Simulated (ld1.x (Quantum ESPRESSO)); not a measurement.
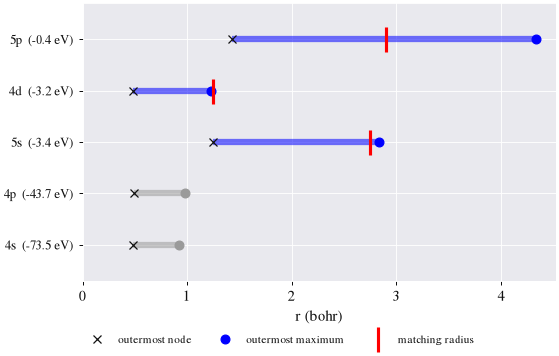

**Figure 1.** Outer shells of the all-electron reference atom: each bar runs from the outermost node (or the nucleus) to the outermost maximum of u(r); the tick is the radius chosen for the pseudo-wave. Shells without a tick have no pseudo-wave of their own. Levels, nodes and maxima are from ld1.x, scalar-relativistic.

- Radii against the shells: 5s: 2.75 bohr, between node and maximum; 4d: 1.25 bohr, outside the maximum; 5p: 2.90 bohr, between node and maximum.

# Run report: Ru, pseudopotential generation (part 1 of 2)

System: ruthenium (Ru, Z = 44), core [Kr], reference valence 4d8 5s0 5p0, valence charge 8.
Method: TM potential, PBEsol, scalar-relativistic, made with ld1.x (Quantum ESPRESSO) 7.5.

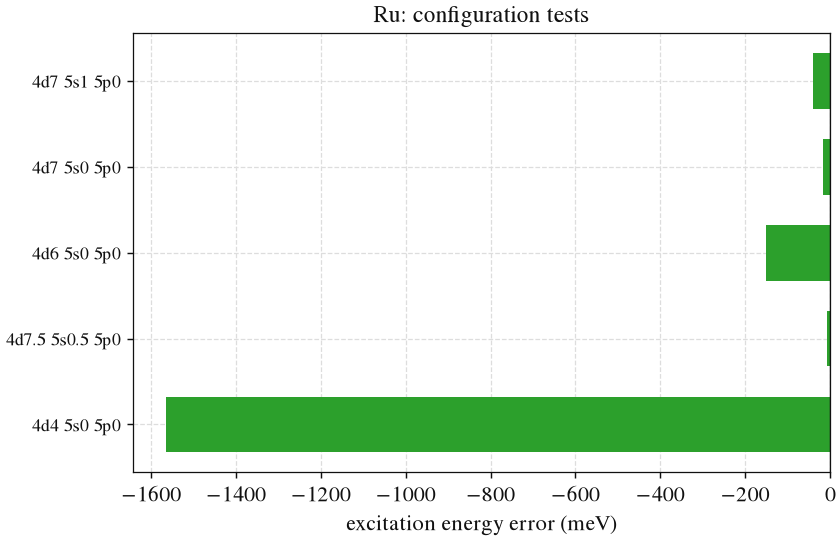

**Figure 2.** Errors, all-electron minus pseudo, of the energies of valence configurations relative to the unpolarised reference 4d8 5s0 5p0. Not all tests gave a result: 2 of 7 tests not solved.

- Worst configuration: 4d4 5s0 5p0 (charge +4): the error is -1565 meV on an all-electron energy of +100.91 eV relative to the reference, or 1.6 %.
- Configurations within 10 meV and within 50 meV: 1 and 3 of 5.
- Errors in meV: 4d7 5s1 5p0: -40; 4d7 5s0 5p0: -16; 4d6 5s0 5p0: -152; 4d7.5 5s0.5 5p0: -8.0; 4d4 5s0 5p0: -1565. The potential isn't sound: its ghost test gives ghost states below the valence levels: s at -115.1 eV, p at -32.9 eV.

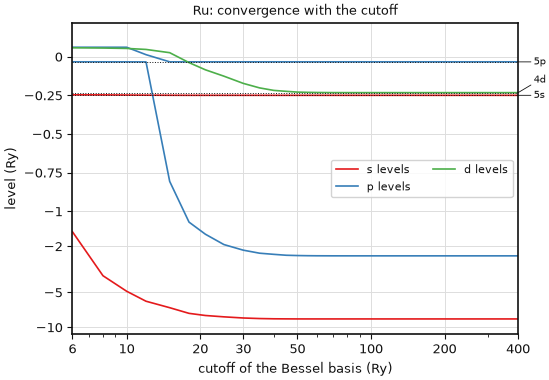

**Figure 3.** The pseudo-atom Hamiltonian at the reference potential is diagonalised in spherical Bessel functions (20 bohr box) up to the cutoff. Curves: the lowest levels of each channel that holds a bound state. Dotted lines: the all-electron valence levels.

- Ghost states: below the valence levels: s at -115.1 eV, p at -32.9 eV. A ghost is a state of the pseudo-atom that lies below a valence level of its channel, or is bound in a channel without one, and matches no all-electron valence level; bound levels above the valence ones can be real empty states. In Ry: s -8.46, p -2.42.
- Onset of the ghost: the lowest s curve lies clearly below the lowest valence level of its channel already at the lowest cutoff, 6 Ry, and ends at -8.46 Ry.
- All-electron valence levels: 5s: -0.25 Ry; 5p: -0.03 Ry; 4d: -0.23 Ry.

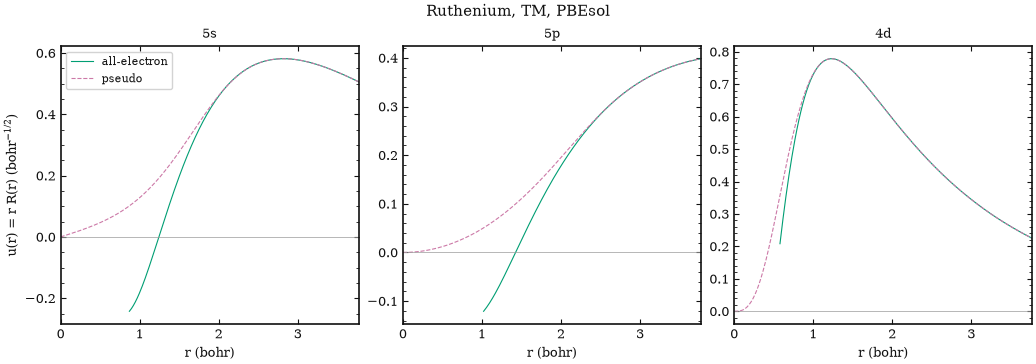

**Figure 4.** All-electron valence functions (solid) with their pseudo partners (dashed). The innermost oscillations of some all-electron curves aren't drawn. Reference configuration 4d8 5s0 5p0.

- Matching radii: 5s at 2.75 bohr; 5p at 2.90 bohr; 4d at 1.25 bohr. The curves merge smoothly, so the plot gives these only roughly.
- Nodes of the pseudo-waves: 5s has no node; 5p has no node; 4d has no node.
- Cutoffs needed: 60 Ry (loose) and 80 Ry (tight), as the cutoffs, on a coarse ladder, from which the occupation-weighted sum of valence levels, in a spherical-Bessel basis at the reference potential, stays within 10 and 1 mRy of its value at 400 Ry.

Input and output of the run follow.

### The input
```
 &input
   title='Ru', zed=44., rel=1, dft='PBESOL', iswitch=3,
   config='[Kr] 4d8 5s0 5p0',
   nld=3, rlderiv=3.15, eminld=-2.0, emaxld=5.0, deld=0.02
 /
 &inputp
   pseudotype=2, tm=.true., lloc=2,
   nlcc=.true., rcore=0.60,
   file_pseudopw='Ru.UPF', file_wfcaegen='ae.wfc', file_wfcncgen='nc.wfc', file_beta='beta', file_chi='chi'
 /
3
5S  1  0   0.00   0.00  2.75  2.75  0.0
5P  2  1   0.00   0.00  2.90  2.90  0.0
4D  3  2   8.00   0.00  1.25  1.25  0.0
 &test
   configts(1)='4d8 5s0 5p0'
 /
```

### Input of the test run
```
 &input
   title='Ru', zed=44., rel=1, dft='PBESOL', iswitch=2,
   config='[Kr] 4d8 5s0 5p0'
 /
 &test
   file_pseudo='Ru.UPF', nconf=8,
   configts(1)='4d8 5s0 5p0',
   configts(2)='4d7 5s1 5p0',
   configts(3)='4d7 5s0 5p0',
   configts(4)='4d6 5s0 5p0',
   configts(5)='4d6 5s1 5p1',
   configts(6)='4d7.5 5s0.5 5p0',
   configts(7)='4d4 5s0 5p0',
   configts(8)='4d7 5s0 5p1'
 /
```

Launched with:
```bash
ld1.x < Ru.in > Ru.out
```

### The program's output
```
     Program LD1 v.7.5
     --------------------------- All-electron run ----------------------------

     Ru
     scalar relativistic calculation

     atomic number is 44.00
     dft =PBESOL   lsd =0 sic =0 latt =0  beta=0.20 tr2=1.0E-14
     Exchange-correlation= PBESOL
                           (   1   4  10   8   0   0   0)
     mesh =1233 r(mesh) = 101.06970 a.u. xmin = -7.00 dx = 0.01250
     1 Ry =  13.60569312 eV, c = 137.03599908

     n l     nl                  e(Ry)          e(Ha)          e(eV)
     1 0     1S 1( 2.00)     -1611.2170      -805.6085    -21921.7235
     2 0     2S 1( 2.00)      -231.4873      -115.7436     -3149.5448
     2 1     2P 1( 6.00)      -207.3413      -103.6707     -2821.0227
     3 0     3S 1( 2.00)       -40.5684       -20.2842      -551.9615
     3 1     3P 1( 6.00)       -32.6348       -16.3174      -444.0190
     4 0     4S 1( 2.00)        -5.4039        -2.7020       -73.5239
     4 1     4P 1( 6.00)        -3.2118        -1.6059       -43.6988
     3 2     3D 1(10.00)       -19.8585        -9.9292      -270.1883
     4 2     4D 1( 8.00)        -0.2318        -0.1159        -3.1535
     5 0     5S 1( 0.00)        -0.2491        -0.1245        -3.3886
     5 1     5P 1( 0.00)        -0.0327        -0.0164        -0.4454

     final scf error:  3.6E-16 reached in  33 iterations

     Etot =   -9056.894367 Ry,   -4528.447184 Ha, -123225.325408 eV

     Ekin =    9364.944224 Ry,    4682.472112 Ha,  127416.557224 eV
     Encl =  -21861.816646 Ry,  -10930.908323 Ha, -297445.168403 eV
     Eh   =    3702.319463 Ry,    1851.159732 Ha,   50372.622458 eV
     Exc  =    -262.341408 Ry,    -131.170704 Ha,   -3569.336688 eV

     normalization and overlap integrals

     s(1S/1S) =  1.000000  <r> =   0.0334  <r2> =    0.0015  r(max) =   0.0216
     s(2S/2S) =  1.000000  <r> =   0.1457  <r2> =    0.0250  r(max) =   0.1229
     s(2P/2P) =  1.000000  <r> =   0.1270  <r2> =    0.0197  r(max) =   0.0981
     s(3S/3S) =  1.000000  <r> =   0.4030  <r2> =    0.1859  r(max) =   0.3600
     s(3P/3P) =  1.000000  <r> =   0.4032  <r2> =    0.1891  r(max) =   0.3555
     s(4S/4S) =  1.000000  <r> =   1.0209  <r2> =    1.1830  r(max) =   0.9193
     s(4P/4P) =  1.000000  <r> =   1.1339  <r2> =    1.4783  r(max) =   0.9785
     s(3D/3D) =  1.000000  <r> =   0.3843  <r2> =    0.1768  r(max) =   0.3022
     s(4D/4D) =  1.000000  <r> =   1.8198  <r2> =    4.2856  r(max) =   1.2255
     s(5S/5S) =  1.000000  <r> =   3.5484  <r2> =   14.7084  r(max) =   2.8315
     s(5P/5P) =  1.000000  <r> =   6.2087  <r2> =   47.8444  r(max) =   4.3311

     ------------------------ End of All-electron run ------------------------

     --------------------- Generating NC pseudopotential ---------------------

      Generating local pot.: lloc=2, matching radius rcloc =   1.2500

      Computing core charge for nlcc:

       r > 0.60 : true rho core
       r < 0.60 : rho core = a sin(br)/r    a=  48.85  b=   4.21

      Integrated core pseudo-charge :  16.59

      Wfc   5S  rcut= 2.762  Using Troullier-Martins method

      Wfc   5P  rcut= 2.903  Using Troullier-Martins method

     ------------------- End of pseudopotential generation -------------------

     --------------------------- All-electron run ----------------------------

     Ru
     scalar relativistic calculation

     atomic number is 44.00
     dft =PBESOL   lsd =0 sic =0 latt =0  beta=0.20 tr2=1.0E-14
     Exchange-correlation= PBESOL
                           (   1   4  10   8   0   0   0)
     mesh =1233 r(mesh) = 101.06970 a.u. xmin = -7.00 dx = 0.01250
     1 Ry =  13.60569312 eV, c = 137.03599908

     n l     nl                  e(Ry)          e(Ha)          e(eV)
     1 0     1S 1( 2.00)     -1611.2170      -805.6085    -21921.7235
     2 0     2S 1( 2.00)      -231.4873      -115.7436     -3149.5448
     2 1     2P 1( 6.00)      -207.3413      -103.6707     -2821.0227
     3 0     3S 1( 2.00)       -40.5684       -20.2842      -551.9615
     3 1     3P 1( 6.00)       -32.6348       -16.3174      -444.0190
     4 0     4S 1( 2.00)        -5.4039        -2.7020       -73.5239
     4 1     4P 1( 6.00)        -3.2118        -1.6059       -43.6988
     3 2     3D 1(10.00)       -19.8585        -9.9292      -270.1883
     4 2     4D 1( 8.00)        -0.2318        -0.1159        -3.1535
     5 0     5S 1( 0.00)        -0.2491        -0.1245        -3.3886
     5 1     5P 1( 0.00)        -0.0327        -0.0164        -0.4454

     final scf error:  3.6E-16 reached in  33 iterations

     Etot =   -9056.894367 Ry,   -4528.447184 Ha, -123225.325408 eV

     Ekin =    9364.944224 Ry,    4682.472112 Ha,  127416.557224 eV
     Encl =  -21861.816646 Ry,  -10930.908323 Ha, -297445.168403 eV
     Eh   =    3702.319463 Ry,    1851.159732 Ha,   50372.622458 eV
     Exc  =    -262.341408 Ry,    -131.170704 Ha,   -3569.336688 eV

     normalization and overlap integrals

     s(1S/1S) =  1.000000  <r> =   0.0334  <r2> =    0.0015  r(max) =   0.0216
     s(2S/2S) =  1.000000  <r> =   0.1457  <r2> =    0.0250  r(max) =   0.1229
     s(2P/2P) =  1.000000  <r> =   0.1270  <r2> =    0.0197  r(max) =   0.0981
     s(3S/3S) =  1.000000  <r> =   0.4030  <r2> =    0.1859  r(max) =   0.3600
     s(3P/3P) =  1.000000  <r> =   0.4032  <r2> =    0.1891  r(max) =   0.3555
     s(4S/4S) =  1.000000  <r> =   1.0209  <r2> =    1.1830  r(max) =   0.9193
     s(4P/4P) =  1.000000  <r> =   1.1339  <r2> =    1.4783  r(max) =   0.9785
     s(3D/3D) =  1.000000  <r> =   0.3843  <r2> =    0.1768  r(max) =   0.3022
     s(4D/4D) =  1.000000  <r> =   1.8198  <r2> =    4.2856  r(max) =   1.2255
     s(5S/5S) =  1.000000  <r> =   3.5484  <r2> =   14.7084  r(max) =   2.8315
     s(5P/5P) =  1.000000  <r> =   6.2087  <r2> =   47.8444  r(max) =   4.3311

     ------------------------ End of All-electron run ------------------------

     Computing logarithmic derivative in   3.14898
     Computing logarithmic derivative in   3.14898
     Computing the partial wave expansion
     R is outside the sphere for l=    0 j= 0.00
     R is outside the sphere for l=    1 j= 0.00
       no projector for channel:   2

     ---------------------- Testing the pseudopotential ----------------------

     Ru
     scalar relativistic calculation

     atomic number is 44.00   valence charge is  8.00
     dft =PBESOL   lsd =0 sic =0 latt =0  beta=0.20 tr2=1.0E-14
     mesh =1233 r(mesh) = 101.06970 xmin = -7.00 dx = 0.01250

     n l     nl             e AE (Ry)        e PS (Ry)    De AE-PS (Ry)
     3 2     4D   1( 8.00)       -0.23178       -0.23175       -0.00003
     1 0     5S   1( 0.00)       -0.24905       -0.24906        0.00000
     2 1     5P   1( 0.00)       -0.03274       -0.03274       -0.00000

     eps = 8.4E-15  iter = 11

     Etot =   -9056.894367 Ry,   -4528.447184 Ha, -123225.325408 eV
     Etotps =   -70.971193 Ry,     -35.485597 Ha,    -965.612276 eV

     Ekin =      35.486751 Ry,      17.743376 Ha,     482.821848 eV
     Encl =     -91.331610 Ry,     -45.665805 Ha,   -1242.629862 eV
     Ehrt =      32.570053 Ry,      16.285027 Ha,     443.138146 eV
     Ecxc =     -47.696387 Ry,     -23.848194 Ha,    -648.942408 eV
     (Ecc =     -37.542695 Ry,     -18.771347 Ha,    -510.794384 eV)

     ---------------------- End of pseudopotential test ----------------------
```

### Output of the test run (extracts)
```
     ---------------------- Testing the pseudopotential ----------------------

     Ru
     scalar relativistic calculation

     atomic number is 44.00   valence charge is  8.00
     dft =PBESOL   lsd =0 sic =0 latt =0  beta=0.20 tr2=1.0E-14
     mesh =1233 r(mesh) = 101.06970 xmin = -7.00 dx = 0.01250

     n l     nl             e AE (Ry)        e PS (Ry)    De AE-PS (Ry)
     3 2     4D   1( 8.00)       -0.23178       -0.23175       -0.00003
     1 0     5S   1( 0.00)       -0.24905       -0.24906        0.00000
     2 1     5P   1( 0.00)       -0.03274       -0.03274       -0.00000

     eps = 5.6E-15  iter = 12

     Etot =   -9056.894367 Ry,   -4528.447184 Ha, -123225.325408 eV
     Etotps =   -70.971193 Ry,     -35.485596 Ha,    -965.612269 eV

     Ekin =      35.486752 Ry,      17.743376 Ha,     482.821858 eV
     Encl =     -91.331610 Ry,     -45.665805 Ha,   -1242.629864 eV
     Ehrt =      32.570053 Ry,      16.285026 Ha,     443.138145 eV
     Ecxc =     -47.696387 Ry,     -23.848194 Ha,    -648.942408 eV
     (Ecc =     -37.542695 Ry,     -18.771347 Ha,    -510.794384 eV)

     ---------------------- End of pseudopotential test ----------------------

     ---------------------- Testing the pseudopotential ----------------------

     Ru
     scalar relativistic calculation

     atomic number is 44.00   valence charge is  8.00
     dft =PBESOL   lsd =0 sic =0 latt =0  beta=0.20 tr2=1.0E-14
     mesh =1233 r(mesh) = 101.06970 xmin = -7.00 dx = 0.01250

     n l     nl             e AE (Ry)        e PS (Ry)    De AE-PS (Ry)
     3 2     4D   1( 7.00)       -0.38341       -0.38766        0.00425
     1 0     5S   1( 1.00)       -0.31370       -0.31091       -0.00279
     2 1     5P   1( 0.00)       -0.06357       -0.06180       -0.00177

     eps = 3.5E-15  iter = 10

     Etot =   -9056.870064 Ry,   -4528.435032 Ha, -123224.994752 eV
     Etotps =   -70.943968 Ry,     -35.471984 Ha,    -965.241859 eV
     dEtot_ae =       0.024303 Ry
     dEtot_ps =       0.027225 Ry,   Delta E=      -0.002922 Ry

     Ekin =      33.866882 Ry,      16.933441 Ha,     460.782397 eV
     Encl =     -89.175546 Ry,     -44.587773 Ha,   -1213.295108 eV
     Ehrt =      31.340180 Ry,      15.670090 Ha,     426.404868 eV
     Ecxc =     -47.369417 Ry,     -23.684709 Ha,    -644.493755 eV
     (Ecc =     -37.542695 Ry,     -18.771347 Ha,    -510.794384 eV)
     Epseu=       0.393934 Ry,       0.196967 Ha,       5.359738 eV

     ---------------------- End of pseudopotential test ----------------------

     ---------------------- Testing the pseudopotential ----------------------

     Ru
     scalar relativistic calculation

     atomic number is 44.00   valence charge is  8.00
     dft =PBESOL   lsd =0 sic =0 latt =0  beta=0.20 tr2=1.0E-14
     mesh =1233 r(mesh) = 101.06970 xmin = -7.00 dx = 0.01250

     n l     nl             e AE (Ry)        e PS (Ry)    De AE-PS (Ry)
     3 2     4D   1( 7.00)       -0.92212       -0.92582        0.00371
     1 0     5S   1( 0.00)       -0.76879       -0.76860       -0.00019
     2 1     5P   1( 0.00)       -0.44196       -0.56053        0.11857  !

     eps = 9.7E-15  iter =  8

     Etot =   -9056.333607 Ry,   -4528.166804 Ha, -123217.695881 eV
     Etotps =   -70.409253 Ry,     -35.204626 Ha,    -957.966683 eV
     dEtot_ae =       0.560760 Ry
     dEtot_ps =       0.561940 Ry,   Delta E=      -0.001180 Ry

     Ekin =      34.595984 Ry,      17.297992 Ha,     470.702348 eV
     Encl =     -85.140550 Ry,     -42.570275 Ha,   -1158.396196 eV
     Ehrt =      27.230763 Ry,      13.615381 Ha,     370.493405 eV
     Ecxc =     -47.095450 Ry,     -23.547725 Ha,    -640.766239 eV
     (Ecc =     -37.542695 Ry,     -18.771347 Ha,    -510.794384 eV)

     ---------------------- End of pseudopotential test ----------------------

     ---------------------- Testing the pseudopotential ----------------------

     Ru
     scalar relativistic calculation

     atomic number is 44.00   valence charge is  8.00
     dft =PBESOL   lsd =0 sic =0 latt =0  beta=0.20 tr2=1.0E-14
     mesh =1233 r(mesh) = 101.06970 xmin = -7.00 dx = 0.01250

     n l     nl             e AE (Ry)        e PS (Ry)    De AE-PS (Ry)
     3 2     4D   1( 6.00)       -1.77344       -1.79198        0.01854  !
     1 0     5S   1( 0.00)       -1.39537       -1.39537        0.00000
     2 1     5P   1( 0.00)       -0.97839       -0.97839        0.00000

     eps = 5.1E-16  iter =  9

     Etot =   -9054.997085 Ry,   -4527.498543 Ha, -123199.511572 eV
     Etotps =   -69.062737 Ry,     -34.531368 Ha,    -939.646404 eV
     dEtot_ae =       1.897282 Ry
     dEtot_ps =       1.908456 Ry,   Delta E=      -0.011174 Ry

     Ekin =      32.717151 Ry,      16.358576 Ha,     445.139519 eV
     Encl =     -76.990608 Ry,     -38.495304 Ha,   -1047.510583 eV
     Ehrt =      21.442316 Ry,      10.721158 Ha,     291.737574 eV
     Ecxc =     -46.231596 Ry,     -23.115798 Ha,    -629.012914 eV
     (Ecc =     -37.542695 Ry,     -18.771347 Ha,    -510.794384 eV)

     ---------------------- End of pseudopotential test ----------------------

     ---------------------- Testing the pseudopotential ----------------------

     Ru
     scalar relativistic calculation

     atomic number is 44.00   valence charge is  8.00
     dft =PBESOL   lsd =0 sic =0 latt =0  beta=0.20 tr2=1.0E-14
     mesh =1233 r(mesh) = 101.06970 xmin = -7.00 dx = 0.01250

     n l     nl             e AE (Ry)        e PS (Ry)    De AE-PS (Ry)
     3 2     4D   1( 6.00)       -0.67267       -0.00000       -0.67267  !
     1 0     5S   1( 1.00)       -0.45683       -0.11832       -0.33851  !
     2 1     5P   1( 1.00)       -0.15451       -0.04635       -0.10816  !

     eps = 6.3E-15  iter = 60

     Etot =   -9056.452625 Ry,   -4528.226313 Ha, -123219.315205 eV
     Etotps =   -45.861283 Ry,     -22.930641 Ha,    -623.974542 eV
     dEtot_ae =       0.441742 Ry
     dEtot_ps =      25.109910 Ry,   Delta E=     -24.668168 Ry

     Ekin =      22.064161 Ry,      11.032080 Ha,     300.198198 eV
     Encl =     -35.565861 Ry,     -17.782931 Ha,    -483.898195 eV
     Ehrt =       8.751293 Ry,       4.375646 Ha,     119.067402 eV
     Ecxc =     -41.110875 Ry,     -20.555437 Ha,    -559.341948 eV
     (Ecc =     -37.542695 Ry,     -18.771347 Ha,    -510.794384 eV)

     ---------------------- End of pseudopotential test ----------------------
```

(Continued in part 2.) Outcome of the run: generated, with a ghost state.

Timing: the run behind this took 1.8 s (wall time) on one thread (processor not recorded).
